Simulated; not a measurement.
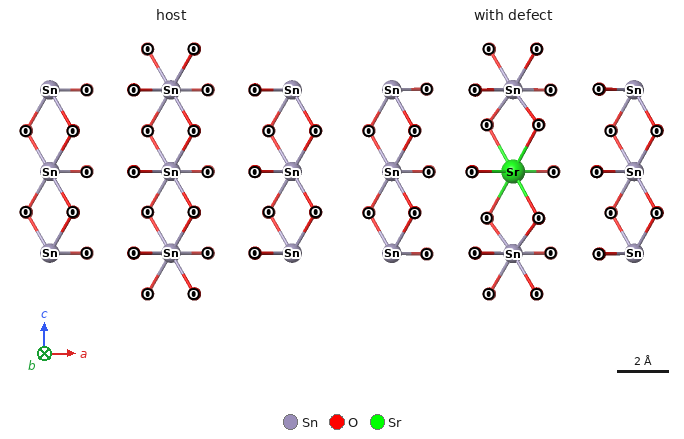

Left: perfect SnO$_{2}$. Right: the same region with one point defect, after relaxing the atoms in a supercell of 72 sites. The picture is a ball-and-stick view of the atoms within 6.0 Å of one point, in a slice 4.2 Å thick across the line of sight, seen along the b axis.

The calculation used DFT, PBEsol, PAW, plane waves. Settings: plane-wave cutoff 420 eV; k-point mesh 1 × 1 × 1; mesh shifted by (0.25, 0.25, 0.25); no spin polarisation. Fermi-Dirac smearing of 0.01 eV. A uniform background neutralises the charged cell. The axes drawn are those of the host's conventional cell.

Question: What kind of defect was made?

Answer: A tin atom is replaced by strontium.

The charge state of the cell is −2.

Question: What does the relaxation do around it?

Answer: In the host the Sn atom has 6 O at 2.07 Å; the Sr atom ends with 6 O at 2.27 to 2.33 Å. Of the host's atoms, an oxygen atom moves furthest from its site, by 0.27 Å.

Limits of the set-up: the cell is charged, on a uniform background, and energies carry no finite-size correction.

The PBEsol relaxation behind this (72 atoms in its input) took 6.7 s of wall time on one NVIDIA GB300 GPU, with 8 threads of Arm Neoverse V2. Launch command: `dft run in.yaml --threads 8 --pin off --max-ram 118750MiB --runs-dir r --events-out ev --progress --plain --backend cuda --devices 0,`. The machine was shared, so the time is rough. The program was a development build.
